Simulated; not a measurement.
# A two-dimensional sheet of ZnO of the antiPbO type: thickness against lattice constant, part 4 of 4

A grid of calculations on a two-dimensional sheet of ZnO of the antiPbO type (4 atoms in the cell), to see where the energy is lowest and how it rises around there.

DFT PBE+D3(BJ), scalar-relativistic, plane waves, PAW.

**11. The run at (4.198 Å, 1.075 Å)**

File input.yaml:

```yaml
crystal:
  lattice:
    - [4.198, 0.0, 0.0]
    - [0.0, 4.198, 0.0]
    - [0.0, 0.0, 30.0]
  atoms:
    - { symbol: Zn, position: [0.0, 0.0, 0.5] }
    - { symbol: Zn, position: [0.5, 0.5, 0.5] }
    - { symbol: O, position: [0.0, 0.5, 0.5179166667] }
    - { symbol: O, position: [0.5, 0.0, 0.4820833333] }
  periodic: [true, true, false]
basis:
  ecutwfc: 420
kpoints:
  mp_grid: { grid: [8, 8, 1] }
hamiltonian:
  xc: pbe
  pseudopotentials: { kind: paw, paw: { folder: soft_1 } }
  dispersion: d3bj
scf:
  occupations: { method: gaussian, width: 0.02 }
output:
  forces: true
  stress: true
  eigenvalues: true
```

Launch:

```sh
dft run input.yaml --threads 1 --pin off --max-ram 3072MiB --backend cpu --events-out ev --progress --plain --runs-dir out
```

Standard output:

```text
[... 35 lines left out ...]
SCF 1 converged in 10 iterations: F = -7771.946375 eV  dr2 = 1.01e-8
SCF converged after 10 iterations
Free energy (F): -7771.946375 eV
Harris-Foulkes:  -7771.946375 eV  (|F-HF|=1.80e-8)
Internal energy: -7771.946375 eV  (E = F + TS)
E sigma→0 (E₀):  -7771.946375 eV
Fermi energy:    -5.411526 eV
--- Per-component energies (eV) ---
  E_band       = -402.804960
  E_kinetic    = 616.047768
  E_local      = -50225.537768  (includes V_loc(G=0)·N_el)
  E_nonlocal   = 1753.884884
  E_hartree    = 24330.320872
  E_xc         = -293.764976
  E_vxc        = -276.195115  (∫ρ·V_xc dr)
  E_paw        = -4123.787856  (= ΣΔE_a)
  E_vpaw       = -931.640674  (= ΣTr[D̂ρ^β])
  E_aug_tail   = 0.000916  (compensation charges beyond the density's cutoff)
  E_ewald      = 20171.227666
  E_disp       = -0.337880  (pairwise vdW)
  E_smearing   = -0.000000  (= −TS)
  E_closure    = 0.000000  (closes the sum)
  Σ components = -7771.946375   (vs F -7771.946375, Δ=0.00e0)
--- Forces (eV/Å), atoms counted from 1 ---
  atom   1  Zn     0.00000000     0.00000000     0.00000000
  atom   2  Zn    -0.00000000     0.00000000    -0.00000000
  atom   3  O     -0.00000000     0.00000000    -0.86376102
  atom   4  O      0.00000000     0.00000000     0.86376102
  max |Σ_I F_I| component: 0.00e0 eV/Å
--- 2D stress c σ (N/m, compression-positive) ---
       -8.199857       0.000000       0.000000
        0.000000      -8.199857       0.000000
        0.000000       0.000000       0.000000
  P = ½ c Tr σ = -8.1999 N/m
--- Band table (eV; the first three rows and the last of 15) ---
  k-point 0: bands = ["-22.5124", "-21.8615", "-11.2695", "-11.2695", "-11.2343", "-11.1696", "-11.0194", "-11.0194", "-10.9431", "-10.7098", "-10.6805", "-10.4885", "-8.9282", "-8.9282", "-7.2478", "-7.1559", "-6.9948", "-6.9948", "-4.6932", "-2.1967", "-1.2386", "-0.1449"]
  k-point 1: bands = ["-22.4773", "-21.8735", "-11.3241", "-11.2977", "-11.1880", "-11.1201", "-11.1086", "-11.0369", "-10.9517", "-10.7315", "-10.6838", "-10.5573", "-9.0510", "-8.7983", "-7.6517", "-7.0380", "-7.0185", "-6.7603", "-4.3529", "-1.9516", "-1.1750", "-0.0166"]
  k-point 2: bands = ["-22.3807", "-21.9140", "-11.4024", "-11.3133", "-11.2529", "-11.1161", "-11.0890", "-11.0492", "-10.9963", "-10.8636", "-10.7324", "-10.6998", "-9.1547", "-8.4822", "-8.1461", "-7.1711", "-6.7864", "-6.5968", "-3.5572", "-1.5389", "-0.8640", "0.3378"]
  k-point 14: bands = ["-22.0089", "-22.0089", "-11.9453", "-11.9453", "-11.4162", "-11.4162", "-11.1555", "-11.1555", "-10.8744", "-10.8744", "-10.8705", "-10.8705", "-9.4228", "-9.4228", "-6.8612", "-6.8612", "-6.3386", "-6.3386", "0.2655", "0.2655", "0.3553", "0.3553"]
```

It took 9.5 s on 1 thread of Intel Xeon 6975P-C (Granite Rapids), shared host; peak memory 0.67 GiB.

Read from this run: gap on the mesh 1.44 eV; ionisation potential 6.13 eV; electron affinity 4.69 eV.

**12. The run at (3.680 Å, 1.075 Å)**

Edit input.yaml of step 11 so:

```diff
@@ -2,4 +2,4 @@
   lattice:
-    - [4.198, 0.0, 0.0]
-    - [0.0, 4.198, 0.0]
+    - [3.68, 0.0, 0.0]
+    - [0.0, 3.68, 0.0]
     - [0.0, 0.0, 30.0]
```

Launch:

```sh
dft run input.yaml --threads 1 --pin off --max-ram 3072MiB --backend cpu --events-out ev --progress --plain --runs-dir out
```

Standard output:

```text
Warning: RAYON_NUM_THREADS=1 ignored (pool sized by the plan → 1); use --threads N
Engine: dft, x86_64-unknown-linux-gnu
Pseudopotentials: kind: paw
Pseudopotential: Zn, paw, valence charge 12, recommended cutoff 420 eV (normal), <dir>
Pseudopotential: O, paw, valence charge 6, recommended cutoff 420 eV (normal), <dir>
Functional definition: PBE
  parameter kappa = 0.804
  parameter beta = 0.06672455060314922
  exchange = pbe_x(kappa = kappa, mu = beta*pi^2/3)
  correlation = pbe_c(beta = beta)
Crystal: 4 atoms, lattice volume = 406.272 Å³
Basis set: ecut = 420 eV, 7957 PW (Γ), exchange–correlation on 50×50×432 points (8 copies of the dense FFT grid, shifted against one another)
Bands: 22, of which v1, the nominal top of the filled ones, is band 18 counted from 1 (17 counted from 0)
Symmetry: 16 space group operations
Space group: P4/nmm (ITA 129), of the structure as read, at distance tolerance 7.4e-5 Å
k-points: 15 of 64
Non-local potential: Zn, projectors of the file, l = 0: 2, l = 1: 2, l = 2: 3, l = 3: 1
Non-local potential: O, projectors of the file, l = 0: 2, l = 1: 2, l = 2: 1
PAW form: soft (Blöchl's): semilocal exchange-correlation on the pseudo side does not see the compensation charge
PAW one-centre angular grid: Zn, 590 points (default); XC on 64 Gauss nodes
PAW one-centre angular grid: O, 110 points (default); XC on 64 Gauss nodes
Initial density: superposition of atomic densities (neutral atoms: chi_scale 0, normalization atom)
Initial wavefunctions: pseudopotential atomic-orbital guess
Functional: x = pbe(κ = 0.804, μ = 0.2195149727645171), c = pbe(β = 0.06672455060314922)
SCF iter   1: F=—  HF=-7776.065589 eV  |F-HF|=—  |Δ(HF+E_count)|=         —  Δρ=5.55e-2  dr2=1.33e1  ethr=3.10e-3  ⟨swp⟩=14.9  Hψ=2798  notcnv=0
preconditioner: auto → Resta (q_TF=auto, 1.822 Å⁻¹)  ε∞=1.8  [insulator: Δε(μ)=3.301 eV  Ē_g=12.419 eV  σ=0.020 eV  W_gap=1.00  n_scr=44 (ndim 8)  ℏωp=11.1 eV  f_vac=0.840  D(μ)=0.00/eV (n_scr^D=0)  ε∞_Penn≈1.8  vacuum switching on, ρ_ref=1.1e-2 e/Å³]
SCF iter   2: F=—  HF=-7772.768070 eV  |F-HF|=—  |Δ(HF+E_count)|=    3.30e0  Δρ=3.32e-2  dr2=2.15e0  ethr=3.10e-3  ⟨swp⟩=5.1  Hψ=1235  notcnv=0
SCF iter   3: F=—  HF=-7772.238200 eV  |F-HF|=—  |Δ(HF+E_count)|=   5.30e-1  Δρ=7.71e-3  dr2=1.69e-1  ethr=3.10e-3  ⟨swp⟩=2.9  Hψ=839  notcnv=0
SCF iter   4: F=—  HF=-7772.221973 eV  |F-HF|=—  |Δ(HF+E_count)|=   1.62e-2  Δρ=5.92e-3  dr2=6.58e-2  ethr=4.70e-4  ⟨swp⟩=2.9  Hψ=974  notcnv=0
SCF iter   5: F=—  HF=-7772.198326 eV  |F-HF|=—  |Δ(HF+E_count)|=   2.36e-2  Δρ=1.08e-3  dr2=3.92e-3  ethr=1.83e-4  ⟨swp⟩=3.1  Hψ=686  notcnv=0
SCF iter   6: F=—  HF=-7772.197384 eV  |F-HF|=—  |Δ(HF+E_count)|=   9.42e-4  Δρ=3.83e-4  dr2=8.23e-4  ethr=1.09e-5  ⟨swp⟩=3.5  Hψ=947  notcnv=0
SCF iter   7: F=—  HF=-7772.197203 eV  |F-HF|=—  |Δ(HF+E_count)|=   1.82e-4  Δρ=1.21e-4  dr2=7.40e-5  ethr=2.29e-6  ⟨swp⟩=2.6  Hψ=659  notcnv=0
SCF iter   8: F=—  HF=-7772.197106 eV  |F-HF|=—  |Δ(HF+E_count)|=   9.64e-5  Δρ=1.59e-5  dr2=6.33e-7  ethr=2.06e-7  ⟨swp⟩=2.9  Hψ=717  notcnv=0
SCF iter   9: F=-7772.197106 eV  HF=-7772.197106 eV  |F-HF|=1.83e-8  |Δ(HF+E_count)|=   1.86e-7  Δρ=2.38e-6  dr2=2.93e-8  ethr=2.78e-10  ⟨swp⟩=12.8  Hψ=2645  notcnv=0
SCF 1 converged in 9 iterations: F = -7772.197106 eV  dr2 = 2.93e-8
SCF converged after 9 iterations
Free energy (F): -7772.197106 eV
Harris-Foulkes:  -7772.197106 eV  (|F-HF|=1.83e-8)
Internal energy: -7772.197106 eV  (E = F + TS)
E sigma→0 (E₀):  -7772.197106 eV
Fermi energy:    -4.481992 eV
--- Per-component energies (eV) ---
  E_band       = -408.441897
  E_kinetic    = 637.372189
  E_local      = -63770.007144  (includes V_loc(G=0)·N_el)
  E_nonlocal   = 1757.372834
  E_hartree    = 31093.866475
  E_xc         = -300.348432
  E_vxc        = -285.237760  (∫ρ·V_xc dr)
  E_paw        = -4126.990148  (= ΣΔE_a)
  E_vpaw       = -935.659327  (= ΣTr[D̂ρ^β])
  E_aug_tail   = 0.001084  (compensation charges beyond the density's cutoff)
  E_ewald      = 26936.981922
  E_disp       = -0.445886  (pairwise vdW)
  E_smearing   = -0.000000  (= −TS)
  E_closure    = 0.000000  (closes the sum)
  Σ components = -7772.197106   (vs F -7772.197106, Δ=0.00e0)
--- Forces (eV/Å), atoms counted from 1 ---
  atom   1  Zn     0.00000000     0.00000000     0.00000000
  atom   2  Zn     0.00000000     0.00000000    -0.00000000
  atom   3  O      0.00000000     0.00000000     1.27180018
  atom   4  O      0.00000000     0.00000000    -1.27180018
  max |Σ_I F_I| component: 0.00e0 eV/Å
--- 2D stress c σ (N/m, compression-positive) ---
       11.613302       0.000000       0.000000
        0.000000      11.613302       0.000000
        0.000000       0.000000       0.000000
  P = ½ c Tr σ = 11.6133 N/m
--- Band table (eV; the first three rows and the last of 15) ---
  k-point 0: bands = ["-24.2976", "-23.0207", "-11.5304", "-11.5304", "-11.3384", "-11.2297", "-11.2297", "-11.1579", "-10.8642", "-10.3609", "-10.0878", "-9.6451", "-9.4289", "-9.4289", "-7.3134", "-6.9214", "-6.8178", "-6.8178", "-3.3473", "-0.8847 (-0.8847°)", "-0.0147", "0.2191"]
  k-point 1: bands = ["-24.2249", "-23.0356", "-11.6937", "-11.6226", "-11.5212", "-11.2977", "-11.2159", "-11.0284", "-10.5840", "-10.3294", "-10.2057", "-9.9185", "-9.7512", "-9.0459", "-7.4394", "-6.8495", "-6.8336", "-6.6843", "-2.9660", "-0.8003 (-0.8004°)", "0.1624", "0.3781"]
  k-point 2: bands = ["-24.0242", "-23.0955", "-11.9637", "-11.8750", "-11.7271", "-11.4581", "-11.0174", "-10.8552", "-10.7622", "-10.4894", "-10.1797", "-10.1519", "-9.8460", "-8.5115", "-7.7699", "-6.9581", "-6.7489", "-6.3711", "-2.0627", "-0.5677 (-0.5677°)", "0.6765", "0.8512"]
  k-point 14: bands = ["-23.1948", "-23.1948", "-13.3688", "-13.3688", "-11.9624", "-11.9624", "-11.1285", "-11.1285", "-10.3704", "-10.3704", "-10.2805", "-10.2805", "-8.9763", "-8.9763", "-7.2797", "-7.2797", "-5.9848", "-5.9848", "1.6846", "1.6846", "2.1058", "2.1058"]
  ° read free of the cell's end (the report's vacuum.weakly_bound_levels)
```

Wall time 6.3 s (1 thread of Intel Xeon 6975P-C (Granite Rapids), shared host); peak memory 0.59 GiB.

From the log: gap on the mesh 2.27 eV; ionisation potential 5.62 eV; electron affinity 3.35 eV.

**13. The run at (3.887 Å, 1.075 Å)**

Edit input.yaml of step 12 so:

```diff
@@ -2,4 +2,4 @@
   lattice:
-    - [3.68, 0.0, 0.0]
-    - [0.0, 3.68, 0.0]
+    - [3.887, 0.0, 0.0]
+    - [0.0, 3.887, 0.0]
     - [0.0, 0.0, 30.0]
```

Launch:

```sh
dft run input.yaml --threads 1 --pin off --max-ram 3072MiB --backend cpu --events-out ev --progress --plain --runs-dir out
```

Standard output:

```text
[... 35 lines left out ...]
SCF 1 converged in 10 iterations: F = -7772.704262 eV  dr2 = 2.46e-9
SCF converged after 10 iterations
Free energy (F): -7772.704262 eV
Harris-Foulkes:  -7772.704262 eV  (|F-HF|=1.23e-9)
Internal energy: -7772.704262 eV  (E = F + TS)
E sigma→0 (E₀):  -7772.704262 eV
Fermi energy:    -4.911784 eV
--- Per-component energies (eV) ---
  E_band       = -404.805725
  E_kinetic    = 627.179627
  E_local      = -57689.828795  (includes V_loc(G=0)·N_el)
  E_nonlocal   = 1755.309351
  E_hartree    = 28058.695021
  E_xc         = -297.406190
  E_vxc        = -281.213492  (∫ρ·V_xc dr)
  E_paw        = -4125.376302  (= ΣΔE_a)
  E_vpaw       = -933.640975  (= ΣTr[D̂ρ^β])
  E_aug_tail   = 0.001053  (compensation charges beyond the density's cutoff)
  E_ewald      = 23899.118744
  E_disp       = -0.396772  (pairwise vdW)
  E_smearing   = -0.000000  (= −TS)
  E_closure    = -0.000000  (closes the sum)
  Σ components = -7772.704262   (vs F -7772.704262, Δ=0.00e0)
--- Forces (eV/Å), atoms counted from 1 ---
  atom   1  Zn     0.00000000     0.00000000     0.00000000
  atom   2  Zn    -0.00000000     0.00000000    -0.00000000
  atom   3  O     -0.00000000     0.00000000    -0.00115473
  atom   4  O      0.00000000     0.00000000     0.00115473
  max |Σ_I F_I| component: 1.11e-16 eV/Å
--- 2D stress c σ (N/m, compression-positive) ---
       -0.005162       0.000000       0.000000
        0.000000      -0.005162       0.000000
        0.000000       0.000000       0.000000
  P = ½ c Tr σ = -0.0052 N/m
--- Band table (eV; the first three rows and the last of 15) ---
  k-point 0: bands = ["-23.4580", "-22.4669", "-11.2966", "-11.2966", "-11.2037", "-11.0558", "-10.9592", "-10.9592", "-10.6200", "-10.5757", "-10.3018", "-9.9829", "-9.3529", "-9.3529", "-7.3164", "-7.1864", "-6.9700", "-6.9700", "-3.9354", "-1.0226 (-1.0226°)", "-0.6483", "-0.0732"]
  k-point 1: bands = ["-23.4031", "-22.4817", "-11.4075", "-11.3621", "-11.1823", "-11.1148", "-11.0077", "-10.9672", "-10.6074", "-10.3881", "-10.3835", "-10.1456", "-9.5964", "-9.0971", "-7.5755", "-7.0081", "-6.9798", "-6.8718", "-3.5601", "-0.9586 (-0.9586°)", "-0.3697", "0.0816"]
  k-point 2: bands = ["-23.2517", "-22.5356", "-11.5898", "-11.4632", "-11.4236", "-11.1332", "-10.9799", "-10.8406", "-10.7333", "-10.6062", "-10.3651", "-10.3500", "-9.6303", "-8.6296", "-7.9981", "-7.1316", "-6.7389", "-6.6806", "-2.6857", "-0.8024 (-0.8024°)", "0.2230", "0.5226"]
  k-point 14: bands = ["-22.6448", "-22.6448", "-12.6462", "-12.6462", "-11.6194", "-11.6194", "-11.0431", "-11.0431", "-10.5429", "-10.5429", "-10.4991", "-10.4991", "-9.2139", "-9.2139", "-7.1297", "-7.1297", "-6.1620", "-6.1620", "1.1317", "1.1317", "1.4294", "1.4294"]
  ° read free of the cell's end (the report's vacuum.weakly_bound_levels)
```

It took 8.9 s on 1 thread of Intel Xeon 6975P-C (Granite Rapids), shared host; peak memory 0.6 GiB.

Read from this run: gap on the mesh 1.95 eV; ionisation potential 5.89 eV; electron affinity 3.94 eV.

**14. Energy over the grid**

49 points were computed. Energies in meV/atom, from the lowest computed point:

| thickness: height of O3 above O4, all heights scaled alike (Å) ↓, lattice constant a of the sheet (both vectors scaled alike) (Å) → | 3.576 | 3.680 | 3.783 | 3.887 | 3.991 | 4.094 | 4.198 |
| --- | --- | --- | --- | --- | --- | --- | --- |
| 1.186 | 254 | 95 | 17 | 3 | 38 | 112 | 216 |
| 1.149 | 273 | 105 | 21 | 1 | 33 | 104 | 206 |
| 1.112 | 293 | 115 | 25 | 0 | 29 | 97 | 198 |
| 1.075 | 313 | 127 | 29 | 0 | 25 | 91 | 189 |
| 1.037 | 335 | 139 | 35 | 0 | 21 | 85 | 182 |
| 1.000 | 357 | 152 | 41 | 1 | 19 | 79 | 174 |
| 0.963 | 379 | 165 | 47 | 3 | 16 | 74 | 168 |

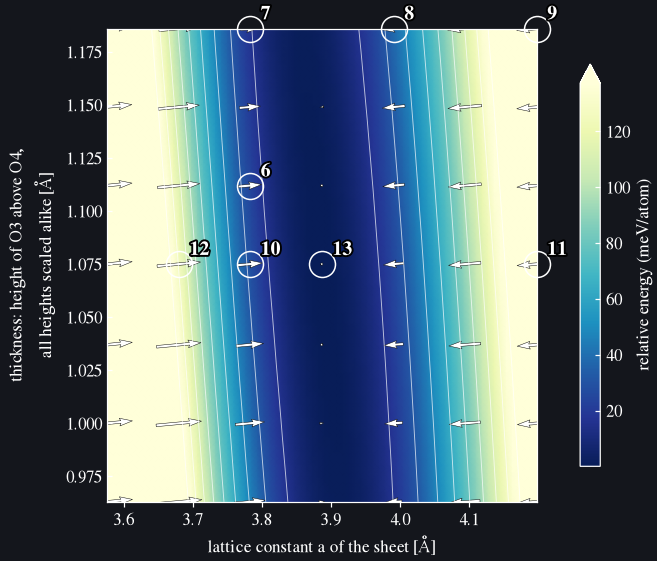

The map; numbers mark the steps of this session that print a point's run. The picture shows a smooth colour map, arrows along the force (downhill), longer where it is stronger, one colour for all values above the top of the scale.

The band gap on the k-mesh (eV) at each point:

```
thickness: height of O3 above O4, all heights scaled alike (Å) ↓, lattice constant a of the sheet (both vectors scaled alike) (Å) →  3.576  3.680  3.783  3.887  3.991  4.094  4.198
                                                                                                                              1.186   2.39   2.29   2.15   2.00   1.84   1.66   1.49
                                                                                                                              1.149   2.39   2.28   2.15   2.00   1.82   1.64   1.47
                                                                                                                              1.112   2.38   2.28   2.15   1.98   1.80   1.63   1.45
                                                                                                                              1.075   2.36   2.27   2.12   1.95   1.78   1.61   1.44
                                                                                                                              1.037   2.34   2.24   2.09   1.93   1.76   1.59   1.42
                                                                                                                              1.000   2.31   2.20   2.06   1.91   1.74   1.57   1.40
                                                                                                                              0.963   2.26   2.16   2.03   1.88   1.72   1.56   1.39
```

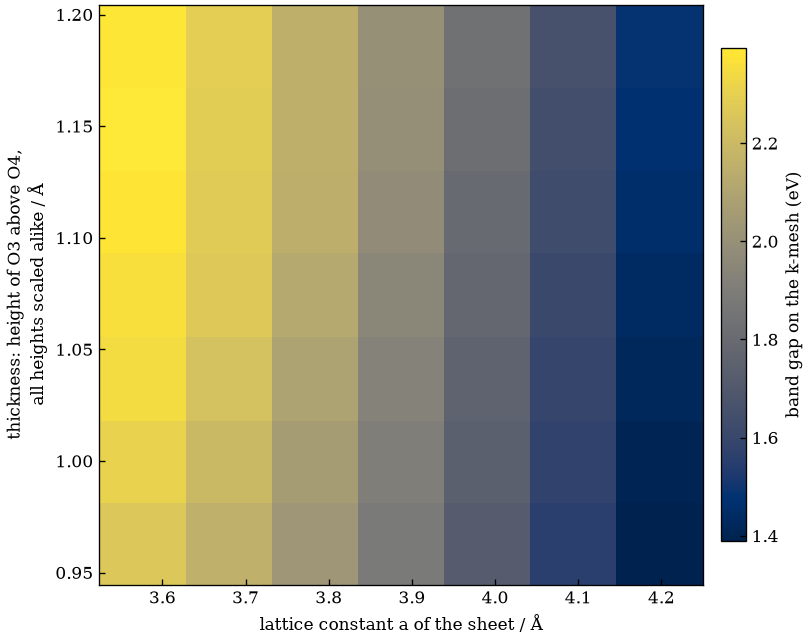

The band gap on the k-mesh over the grid. The picture shows one coloured cell a grid point.

**15. Outcome**

The summary covers parts 1 to 4.

| quantity | value |
| --- | --- |
| lowest point | (3.887 Å, 1.075 Å) |
| highest computed point | (3.576 Å, 0.963 Å), 379 meV/atom above the lowest |
| lowest point against the relaxed sheet | +0.000 eV |
| band gap on the k-mesh (eV) | 1.39 at (4.198 Å, 0.963 Å) to 2.39 at (3.576 Å, 1.149 Å); 1.95 at the lowest point |
| time for all points | 6.7 min on 1 thread, shared host |

**Reading.** The lowest computed point is at (3.887 Å, 1.075 Å). The highest computed point, (3.576 Å, 0.963 Å), lies 379 meV/atom above the lowest.

The gaps are Kohn-Sham values of a semilocal functional, not quasiparticle or optical gaps. Such gaps usually fall short of the measured ones.
